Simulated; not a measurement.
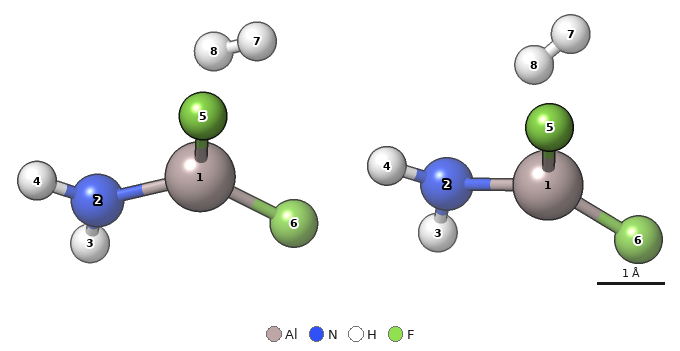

Two geometries of AlNH4F2, drawn at one scale. One is the start of a relaxation, the other its converged end. A ball-and-stick model, seen at a tilt.

All numbers below come from RKS PBE-D4/def2-mTZVP. Set-up: no spin polarisation; force threshold 0.03 eV/Å; at most 50 steps.

Which one is relaxed?

The left one is the relaxed one. The run was meant to prepare an end point of a later path (reaction) calculation, from a guessed geometry; whether the relaxed structure still is that end point isn't judged here. Over 9 geometry steps the energy falls by 5.40 kcal/mol. Largest force component: 1.7 eV/Å at the start, 0.029 eV/Å at the end. H7 moves most after the best rigid fit: 0.51 Å. By element the largest moves are H 0.51 Å, F 0.34 Å, N 0.32 Å, Al 0.24 Å. Near-neighbour distances that change, for instance: Al1–N2 1.864 → 1.765 Å, H7–H8 0.718 → 0.758 Å, Al1–F5 1.659 → 1.665 Å. Bond angles that change, for instance: Al1–N2–H3 120.1° → 124.4°. Cost: 14 s on 2 threads of Arm Neoverse V2 (shared host), peak memory 0.15 GiB.

Limits of the set-up: the start holds two separate molecules, 2.3 Å apart at their closest, whose relative position is a soft coordinate.
